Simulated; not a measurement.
# V_N in GaN: formation energy and charge states

An N vacancy (V_N) in GaN (F4̄3m), in a supercell of 54 atoms. The total energies were computed with PBEsol, at geometries from r²SCAN. Zero on the horizontal axis is the valence edge.

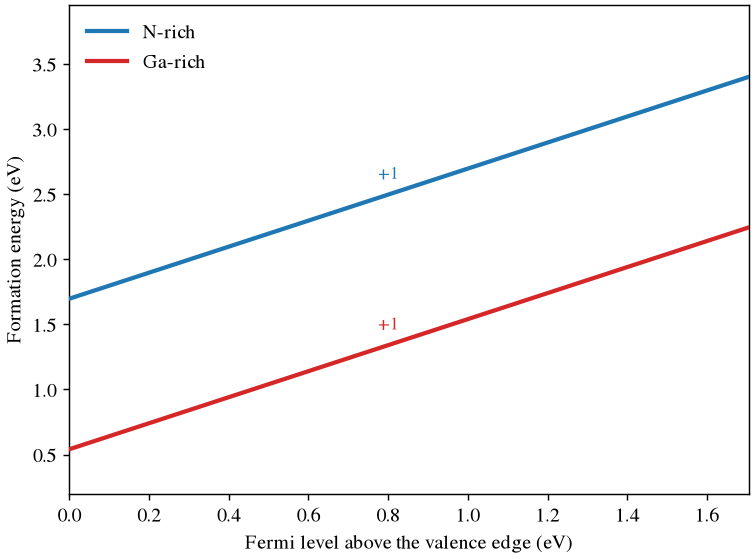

Of the charge states that were run, from +3 to −1, +1 is the lowest for every Fermi level in the gap, so no transition level lies there. Going from N-rich to Ga-rich conditions lowers all formation energies by 1.16 eV and leaves the transition levels where they are. Compounds other than the host aren't considered in these limits. Charge states from +3 to −1 were run. In charge state −1 carriers would sit in a band of the host, so it is left out. Charged states carry corrections for the periodic images and the potential's zero, of up to 1.28 eV. PBEsol gives a gap of 1.70 eV, probably less than the measured one, and it can misplace deep levels by several tenths of an eV.

Wall times in the study that this comes from, which may hold more runs than are used here, all on 4 threads of Intel Xeon 6975P-C (Granite Rapids), shared host:

| run | level | formula | atoms | charge | k-mesh | cutoff | wall time |
| --- | --- | --- | --- | --- | --- | --- | --- |
| SCF | PBEsol | Ga27N26 | 53 | -1 | 2×2×2 | 420 eV | 35 s |
| SCF | PBEsol, spin-polarised | Ga27N26 | 53 | 0 | 2×2×2 | 420 eV | 73 s |
| SCF | PBEsol | Ga27N26 | 53 | +1 | 2×2×2 | 420 eV | 39 s |
| SCF | PBEsol, spin-polarised | Ga27N26 | 53 | +2 | 2×2×2 | 420 eV | 79 s |
| SCF | PBEsol | Ga27N26 | 53 | +3 | 2×2×2 | 420 eV | 39 s |
| SCF | PBEsol, spin-polarised | Ga27N26 | 53 | -1 | 2×2×2 | 420 eV | 84 s |
| SCF | PBEsol | GaN | 54 | 0 | 2×2×2 | 420 eV | 19 s |
| SCF and bands | PBEsol | GaN | 2 | 0 | 11×11×11 | 420 eV | 0.98 s |
| place-levels (post-processing) | PBEsol | Ga27N26 | 53 | 0 | – | – | 0.38 s |

Each time is that of one step. Some steps read the files of earlier runs, which need not all be listed here.
